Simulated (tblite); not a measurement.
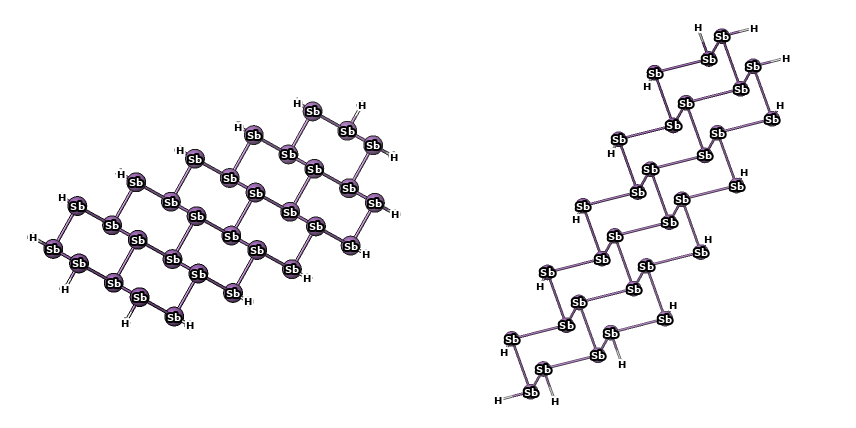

Both panels show the same species.

Geometry: a distorted geometry made from a computed force field structure, not a minimum.

Identify the structure.

The molecule is Sb31H15. As SMILES it reads `[SbH]1[SbH][Sb]2[SbH][SbH][Sb]3[SbH][Sb]4[SbH][Sb]5[SbH][SbH][Sb]6[SbH][SbH][SbH][Sb]7[SbH][Sb]8[SbH][Sb]9[SbH][Sb]([SbH]1)[Sb]2[Sb]3[Sb]9[Sb]4[Sb]8[Sb]5[Sb]67`.

Cost: the GFN1-xTB geometry optimisation behind this (46 atoms in its input) took 13 s (wall time) on 4 threads of Arm Neoverse N1, with a peak memory of 0.17 GiB. The host was shared with other jobs, which can slow a run.
